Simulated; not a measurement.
# C18HN: geometry relaxation (part 2 of 2)

Continued. System: C18HN (slab, 20 atoms in the cell). Method: DFT r2SCAN-D3(BJ), scalar-relativistic, plane waves, PAW, PAW set soft_1, no spin polarisation; cutoff 500 eV, 2×2×1 k-mesh, Gaussian smearing of 0.05 eV. It belongs to a series of runs on one base structure; here: end point B relaxed.

Geometry of the input (Å; fractional positions):
```
7.3980  0.0000  0.0000
-3.6990  6.4069  0.0000
0.0000  0.0000  12.0000
C  0.0000  0.0000  0.0833
C  0.2222  0.1111  0.0833
C  0.0000  0.3333  0.0833
C  0.2222  0.4444  0.0833
C  0.0000  0.6667  0.0833
C  0.2222  0.7778  0.0833
C  0.3333  0.0000  0.0833
C  0.5556  0.1111  0.0833
C  0.3333  0.3333  0.0833
C  0.5556  0.4444  0.0833
C  0.3333  0.6667  0.0833
C  0.5556  0.7778  0.0833
C  0.6667  0.0000  0.0833
C  0.8889  0.1111  0.0833
C  0.6667  0.3333  0.0833
C  0.8889  0.4444  0.0833
C  0.6667  0.6667  0.0833
C  0.8889  0.7778  0.0833
N  0.4444  0.0556  0.1925
H  0.0370  -0.0370  0.1650
```

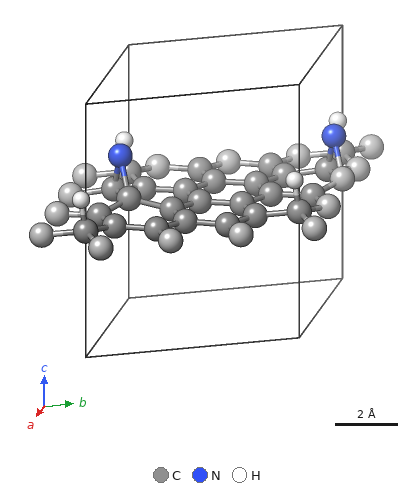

Fig. 1: The geometry at step 3 of the log (ball-and-stick view of the cell of the calculation, with the vacuum cut short, seen slightly off an axis; neighbours outside the cell are drawn fainter).

## What the program printed, continued
```
relax step   6: F+E_penalty+E_count = -4925.19298643 eV  Δ(F+E_penalty+E_count) = -3.708e-2 eV  max|allowed force component| = 5.124e-2 eV/Å  Δτ_max = 0.0417 Å  (9 SCF iters, accepted)
automatic band count: iteration 1 solves 44 bands in place of 59: the levels show a gap, and the empty bands left out lie too high to hold charge; the band table lists the bands solved (type scf.n_extra_bands for more)
preconditioner: auto → Resta (q_TF=auto, 1.959 Å⁻¹)  ε∞=2.3  [insulator: Δε(μ)=0.367 eV  Ē_g=11.939 eV  σ=0.050 eV  W_gap=1.00  n_scr=66 (ndim 8)  ℏωp=13.8 eV  f_vac=0.663  D(μ)=0.00/eV (n_scr^D=0)  ε∞_Penn≈2.3  vacuum switching on, ρ_ref=1.0e-2 e/Å³]
relax step   7: F+E_penalty+E_count = -4925.19427623 eV  Δ(F+E_penalty+E_count) = -1.290e-3 eV  max|allowed force component| = 2.815e-2 eV/Å  Δτ_max = 0.0172 Å  (7 SCF iters, accepted)
preconditioner: auto → Resta (q_TF=auto, 1.959 Å⁻¹)  ε∞=1.8  [insulator: Δε(μ)=0.368 eV  Ē_g=15.232 eV  σ=0.050 eV  W_gap=1.00  n_scr=66 (ndim 8)  ℏωp=13.8 eV  f_vac=0.663  D(μ)=0.00/eV (n_scr^D=0)  ε∞_Penn≈1.8  vacuum switching on, ρ_ref=1.7e-2 e/Å³]
Free energy (F): -4925.194276 eV
Harris-Foulkes:  -4925.194276 eV  (|F-HF|=1.69e-8)
Internal energy: -4925.194276 eV  (E = F + TS)
E sigma→0 (E₀):  -4925.194276 eV
Entropy (-TS):   -0.000000 eV (-0.000 meV/atom)
Fermi energy:    -1.318473 eV
--- Per-component energies (eV) ---
  E_band       = -849.086062
  E_kinetic    = 1737.313775
  E_local      = -17983.689881  (includes V_loc(G=0)·N_el)
[...]
  E_nonlocal   = 451.471962
  E_hartree    = 8139.072451
  E_xc         = -897.321891
  E_vxc        = -1240.770371  (∫ρ·V_xc dr)
  E_paw        = -1958.820481  (= ΣΔE_a)
  E_vpaw       = -162.302485  (= ΣTr[D̂ρ^β])
  E_aug_tail   = -0.000047  (compensation charges beyond the density's cutoff)
  E_vtau       = 70.749295  (kinetic-family band-sum trace: ∫τ·v_τ [+ j·A + Jᵃ·Aᵃ] dr)
  E_ewald      = 5587.924864
  E_disp       = -0.669533  (pairwise vdW)
  E_core_change = -0.475495  (= ΣΔE_core)
  E_smearing   = -0.000000  (= −TS)
  E_closure    = 0.000000  (closes the sum)
  Σ components = -4925.194276   (vs F -4925.194276, Δ=0.00e0)
--- Forces (eV/Å), atoms counted from 1 ---
  atom   1  C      0.00686060     0.02051183     0.00229989
  atom   2  C     -0.00018418    -0.01690124     0.01306555
  atom   3  C      0.00183714     0.00472773     0.00765876
  atom   4  C      0.00289355    -0.00640649    -0.00133740
  atom   5  C      0.00963923     0.00621332    -0.01015790
  atom   6  C     -0.00261013    -0.02288328     0.00641871
  atom   7  C      0.00544748     0.00293500    -0.02369001
  atom   8  C     -0.02092430    -0.00653777    -0.00760271
  atom   9  C     -0.00477563     0.02464846     0.00091754
  atom  10  C     -0.00145863    -0.00368686    -0.00229887
  atom  11  C      0.00424795     0.00815407    -0.00684956
  atom  12  C     -0.00342275    -0.00650190     0.00830199
  atom  13  C      0.02075541    -0.01695034     0.00105666
  atom  14  C     -0.01392733     0.00869862    -0.00372334
  atom  15  C      0.00249169     0.02817527     0.00228937
  atom  16  C     -0.00385981    -0.00923788    -0.00007378
  atom  17  C     -0.01012706    -0.00047633    -0.00992836
  atom  18  C      0.00331959    -0.02101795     0.01135861
  atom  19  N      0.01064916     0.01009234     0.01270059
  atom  20  H     -0.00683211    -0.00360425    -0.00027627
  max |Σ_I F_I| component: 1.29e-4 eV/Å
--- Relaxed structure (7 steps of the walk, 6 accepted, 0 SCFs on fresh bases) ---
  F+E_penalty+E_count = -4925.19427623 eV   max|allowed force component| = 2.815e-2 eV/Å
  atoms:
    - { symbol: C, position: [0.002170928120013729, -0.000806342232551716, 0.10102896783482004] }
    - { symbol: C, position: [0.22877694318845757, 0.1156436199188, 0.082161169124148] }
    - { symbol: C, position: [0.0013479760538210872, 0.3316706743681798, 0.07569322228743616] }
    - { symbol: C, position: [0.2235581886563135, 0.4420037915298049, 0.07533373377951019] }
    - { symbol: C, position: [0.0014170694264288852, 0.664067985714095, 0.06984159102149434] }
    - { symbol: C, position: [0.22267194064617596, 0.7716798568686861, 0.07678249188908146] }
    - { symbol: C, position: [0.3291395161557559, -0.006340154020031013, 0.10082826833131128] }
    - { symbol: C, position: [0.5635890121725465, 0.11392070533964509, 0.10571083977379744] }
    - { symbol: C, position: [0.336271761673405, 0.3312705472879794, 0.07569814295178827] }
    - { symbol: C, position: [0.5602875348850505, 0.4437773814520073, 0.07323487023138675] }
    - { symbol: C, position: [0.33514936803398254, 0.6640992594857008, 0.07712932599079082] }
    - { symbol: C, position: [0.559586495979387, 0.7773386596667677, 0.07946979971832126] }
    - { symbol: C, position: [0.6706626280822865, -0.002749343693183331, 0.08350253085134553] }
    - { symbol: C, position: [0.8879618066491921, 0.11182445991340609, 0.08064173506334166] }
    - { symbol: C, position: [0.6710246218932269, 0.3364253260981617, 0.07829689626031616] }
    - { symbol: C, position: [0.8893863553844004, 0.4428155373648029, 0.07103883282302899] }
    - { symbol: C, position: [0.6713723903562618, 0.6653886046085354, 0.07446122953632756] }
    - { symbol: C, position: [0.889671144543348, 0.7717180655752305, 0.07595758143780514] }
    - { symbol: N, position: [0.4380216024905662, 0.05004497872468934, 0.2063629936097543] }
    - { symbol: H, position: [-0.0005858243906197869, -0.005275163970725342, 0.19432571748419458] }
```

## Trajectory as extended XYZ (Å, eV, eV/Å), 7 frames, from step=1 to step=7
```
20
Lattice="7.3980 0.0000 0.0000 -3.6990 6.4069 0.0000 0.0000 0.0000 12.0000" Properties=species:S:1:pos:R:3:forces:R:3 step=1 energy=-4923.27313
C     0.0000    0.0000    1.0000   -0.2207   0.5587  -0.2436
C     1.2330    0.7119    1.0000    0.4256   3.1200  -2.4686
C    -1.2330    2.1356    1.0000    0.3482  -0.2546  -0.0351
C     0.0000    2.8475    1.0000   -0.1705  -0.0111   0.0499
C    -2.4660    4.2712    1.0000    0.3462   0.0612  -0.0761
C    -1.2330    4.9831    1.0000    0.3788  -2.2419  -1.1546
C     2.4660    0.0000    1.0000   -1.2896  -0.8783   1.9379
C     3.6990    0.7119    1.0000    1.4903   1.0719   1.9042
C     1.2330    2.1356    1.0000   -0.3566  -0.8710   0.0241
C     2.4660    2.8475    1.0000    1.0142  -0.1163  -0.0880
C     0.0000    4.2712    1.0000   -0.6174   0.0127  -0.0300
C     1.2330    4.9831    1.0000    0.2793   0.5596  -0.1259
C     4.9320    0.0000    1.0000    2.1841  -1.2448  -1.1374
C     6.1650    0.7119    1.0000   -1.9752   0.6447   0.0541
C     3.6990    2.1356    1.0000   -0.3153   2.4632  -1.1610
C     4.9320    2.8475    1.0000   -0.6941  -0.0767   0.0822
C     2.4660    4.2712    1.0000    0.3381   0.2419   0.2098
C     3.6990    4.9831    1.0000   -0.3786  -2.9318  -1.2889
N     3.0825    0.3559    2.3100   -0.3482  -0.3843   0.6832
H     0.4110   -0.2373    1.9800   -0.4387   0.2772   2.8635
20
Lattice="7.3980 0.0000 0.0000 -3.6990 6.4069 0.0000 0.0000 0.0000 12.0000" Properties=species:S:1:pos:R:3:forces:R:3 step=2 energy=-4924.43999
C    -0.0057    0.0092    1.0368    0.8222  -0.2814   0.7553
C     1.2351    0.7363    0.9681    0.7171   1.4927  -1.3343
C    -1.2361    2.1352    0.9688    0.2330  -0.1329   0.0381
C    -0.0002    2.8426    0.9597   -0.1802   0.0083  -0.0184
C    -2.4557    4.2628    0.9411   -0.0073   0.2821  -0.0908
C    -1.2219    4.9568    0.9568    0.0762  -0.4326  -0.4579
C     2.4633   -0.0100    1.1136   -0.8689  -0.6489   1.2470
C     3.7162    0.7191    1.1385    0.6825   0.5329   1.4577
C     1.2364    2.1410    0.9635   -0.0636  -0.7680  -0.0774
C     2.4752    2.8527    0.9605    0.5729  -0.1974   0.0054
C     0.0074    4.2615    0.9586   -0.2951   0.0686  -0.0310
C     1.2457    4.9774    0.9634    0.0193   0.4268   0.0106
C     4.9510   -0.0149    0.9852    0.7742  -0.2208  -0.4286
C     6.1497    0.7180    0.9813   -1.0814   0.2497   0.0019
C     3.6994    2.1582    0.9857   -0.0254   0.7619  -0.4824
C     4.9297    2.8496    0.9583   -0.4183  -0.2092  -0.0577
C     2.4777    4.2690    0.9640    0.3326   0.1863  -0.0055
C     3.7074    4.9665    0.9631   -0.1707  -1.4959  -1.0121
N     3.0688    0.3251    2.4351   -0.2545  -0.1245  -0.7356
H     0.3411   -0.1892    2.0879   -0.8643   0.5022   1.2143
20
Lattice="7.3980 0.0000 0.0000 -3.6990 6.4069 0.0000 0.0000 0.0000 12.0000" Properties=species:S:1:pos:R:3:forces:R:3 step=3 energy=-4925.03009
C     0.0114    0.0047    1.1093    0.5714  -0.4002   0.6422
C     1.2564    0.7520    0.9140    0.1674  -0.1124   0.1377
C    -1.2307    2.1304    0.9580    0.0442   0.0027  -0.0583
C     0.0041    2.8372    0.9351    0.0361   0.0902  -0.0496
C    -2.4488    4.2568    0.8824   -0.2026  -0.0723  -0.2834
C    -1.2179    4.9463    0.9194    0.1306   0.3932   0.2089
C     2.4542   -0.0244    1.1913   -0.1209  -0.1306   0.2089
C     3.7365    0.7286    1.2561   -0.0085  -0.0916   0.4433
C     1.2498    2.1323    0.9228    0.0160  -0.0006  -0.1286
C     2.4936    2.8472    0.9293   -0.1474   0.1581  -0.1805
C     0.0106    4.2606    0.9383    0.0870  -0.1237  -0.0185
C     1.2553    4.9825    0.9516   -0.0227  -0.0597  -0.0205
C     4.9670   -0.0172    0.9826   -0.3337   0.1907   0.3052
C     6.1438    0.7184    0.9755    0.1746   0.0183  -0.0031
C     3.7082    2.1662    0.9650    0.0556  -0.3876   0.3036
C     4.9306    2.8437    0.9191    0.1535  -0.0073  -0.1578
C     2.4925    4.2655    0.9249    0.0854  -0.0553  -0.1624
C     3.7186    4.9424    0.8983   -0.0937   0.1248  -0.1215
N     3.0335    0.3067    2.4962    0.0520   0.0924  -1.0385
H     0.2156   -0.1132    2.2209   -0.6439   0.3710  -0.0259
20
Lattice="7.3980 0.0000 0.0000 -3.6990 6.4069 0.0000 0.0000 0.0000 12.0000" Properties=species:S:1:pos:R:3:forces:R:3 step=4 energy=-4925.15591
C     0.0148    0.0002    1.1895    0.3611  -0.2806   0.4129
C     1.2603    0.7504    0.9453    0.1211  -0.4016   0.4118
C    -1.2196    2.1274    0.9262   -0.0757  -0.0373  -0.0703
C     0.0136    2.8348    0.8966    0.0399  -0.0012   0.0132
C    -2.4440    4.2529    0.8326   -0.1982   0.0377   0.0566
C    -1.2092    4.9411    0.9181    0.0246   0.5175   0.0984
C     2.4557   -0.0331    1.2258   -0.1402  -0.2332  -0.2670
C     3.7482    0.7270    1.2971   -0.0087   0.0533  -0.0310
C     1.2577    2.1274    0.8919    0.0737   0.0041  -0.0573
C     2.5024    2.8440    0.8773   -0.1116   0.0006   0.0063
C     0.0201    4.2557    0.9161    0.0377   0.0090   0.0229
C     1.2641    4.9791    0.9413   -0.0563   0.0051   0.0451
C     4.9770   -0.0210    1.0092   -0.5345   0.1637   0.1336
C     6.1508    0.7167    0.9781    0.2275   0.0749   0.0020
C     3.7174    2.1631    0.9648    0.0299  -0.4933   0.0549
C     4.9399    2.8384    0.8710    0.0746  -0.0047  -0.0262
C     2.5014    4.2614    0.8784    0.0916  -0.0075   0.0391
C     3.7236    4.9378    0.8965    0.0934   0.4268   0.0574
N     3.0378    0.3029    2.5037    0.0942   0.1250  -0.3334
H     0.0724   -0.0395    2.3306   -0.1442   0.0416  -0.5701
20
Lattice="7.3980 0.0000 0.0000 -3.6990 6.4069 0.0000 0.0000 0.0000 12.0000" Properties=species:S:1:pos:R:3:forces:R:3 step=5 energy=-4925.06903 accepted=F
C     0.0281   -0.0155    1.2243   -0.5956   0.7998  -0.1100
C     1.2725    0.7195    1.0237   -0.2394   0.8014  -0.5803
C    -1.2175    2.1242    0.8867    0.3558   0.1288   0.1569
C     0.0272    2.8287    0.8960   -0.2296  -0.0824   0.0095
C    -2.4570    4.2617    0.8518    0.5524   0.0153  -0.1994
C    -1.2108    4.9628    0.9286    0.0879  -1.6387  -0.1205
C     2.4578   -0.0505    1.2064    0.3043   0.6148   0.4450
C     3.7396    0.7331    1.2513   -0.1610  -0.2731   0.2499
C     1.2696    2.1030    0.9022   -0.2883   0.5094   0.2264
C     2.5016    2.8385    0.8776    0.3767  -0.1086  -0.0492
C     0.0217    4.2570    0.9314    0.0287   0.0377  -0.0837
C     1.2619    4.9871    0.9593   -0.0297   0.0258   0.0124
C     4.9490   -0.0008    0.9971    1.5081  -0.8470  -0.0818
C     6.1611    0.7178    0.9631   -0.5801  -0.0493  -0.0364
C     3.7199    2.1317    0.9217   -0.1160   1.6039  -0.1079
C     4.9401    2.8386    0.8418   -0.2395  -0.2011   0.0213
C     2.5113    4.2649    0.9034   -0.3421   0.1862  -0.1016
C     3.7290    4.9657    0.9185   -0.2655  -1.4000  -0.0421
N     3.0645    0.3355    2.4751   -0.0292  -0.0995  -0.0363
H     0.0149   -0.0363    2.3299   -0.0980  -0.0232   0.4282
20
Lattice="7.3980 0.0000 0.0000 -3.6990 6.4069 0.0000 0.0000 0.0000 12.0000" Properties=species:S:1:pos:R:3:forces:R:3 step=6 energy=-4925.19299
C     0.0191   -0.0049    1.2056    0.0399   0.0223   0.0449
C     1.2642    0.7422    0.9793    0.0346  -0.0512   0.0201
C    -1.2180    2.1256    0.9131    0.0213  -0.0039  -0.0117
C     0.0178    2.8328    0.9005    0.0052  -0.0342   0.0017
C    -2.4466    4.2542    0.8369    0.0210   0.0391   0.0087
C    -1.2078    4.9444    0.9207   -0.0112  -0.0102   0.0015
C     2.4580   -0.0400    1.2125   -0.0352   0.0037  -0.0443
C     3.7474    0.7293    1.2755   -0.0230  -0.0041   0.0171
C     1.2615    2.1231    0.9023   -0.0024   0.0251   0.0185
C     2.5031    2.8437    0.8773    0.0038  -0.0431   0.0084
C     0.0221    4.2550    0.9220    0.0085   0.0295   0.0197
C     1.2640    4.9802    0.9531   -0.0122   0.0047  -0.0053
C     4.9712   -0.0177    1.0091    0.0255  -0.0116  -0.0245
C     6.1548    0.7168    0.9722   -0.0212   0.0028  -0.0048
C     3.7191    2.1555    0.9478   -0.0012   0.0292  -0.0344
C     4.9410    2.8374    0.8583   -0.0155  -0.0247  -0.0034
C     2.5049    4.2629    0.8887   -0.0072   0.0313   0.0253
C     3.7264    4.9444    0.9076    0.0063  -0.0230  -0.0048
N     3.0510    0.3166    2.4818    0.0071   0.0222  -0.0248
H     0.0312   -0.0350    2.3258   -0.0441  -0.0038  -0.0081
20
Lattice="7.3980 0.0000 0.0000 -3.6990 6.4069 0.0000 0.0000 0.0000 12.0000" Properties=species:S:1:pos:R:3:forces:R:3 step=7 energy=-4925.19428
C     0.0190   -0.0052    1.2123    0.0069   0.0205   0.0022
C     1.2647    0.7409    0.9859   -0.0002  -0.0168   0.0131
C    -1.2169    2.1250    0.9083    0.0019   0.0048   0.0076
C     0.0189    2.8319    0.9040    0.0029  -0.0064  -0.0013
C    -2.4459    4.2546    0.8381    0.0096   0.0062  -0.0102
C    -1.2071    4.9440    0.9214   -0.0026  -0.0229   0.0064
C     2.4584   -0.0406    1.2099    0.0055   0.0031  -0.0235
C     3.7480    0.7299    1.2685   -0.0210  -0.0066  -0.0074
C     1.2624    2.1224    0.9084   -0.0048   0.0246   0.0009
C     2.5035    2.8432    0.8788   -0.0014  -0.0037  -0.0023
C     0.0229    4.2548    0.9256    0.0042   0.0081  -0.0068
C     1.2644    4.9803    0.9536   -0.0034  -0.0065   0.0083
C     4.9717   -0.0176    1.0020    0.0208  -0.0169   0.0010
C     6.1555    0.7164    0.9677   -0.0140   0.0087  -0.0037
C     3.7198    2.1554    0.9396    0.0025   0.0281   0.0023
C     4.9417    2.8371    0.8525   -0.0039  -0.0092  -0.0001
C     2.5055    4.2630    0.8935   -0.0101  -0.0005  -0.0099
C     3.7272    4.9443    0.9115    0.0033  -0.0210   0.0114
N     3.0554    0.3206    2.4764    0.0107   0.0102   0.0123
H     0.0152   -0.0338    2.3319   -0.0068  -0.0036  -0.0003
```

## Results in brief

| quantity | value |
| --- | --- |
| outcome | converged |
| electrons treated | 78 |
| free energy | −4925.1943 eV |
| Fermi energy | −1.318 eV |
| final volume | 568.78 Å³ |
| largest force (length of the vector) at the end | 0.028 eV/Å |
| hardware | 2 threads of Arm Neoverse V1, 24 GiB of memory available, shared host |
| wall time | 3.5 min (CPU time 6.9 min) |
| peak memory | 1.9 GiB |

## Notes

Notes on the run: the dispersion correction has no parameters fitted for this combination and takes those fitted for r2SCAN with other terms. The k-point mesh may be coarse for a cell of this size, so the results may not be converged.
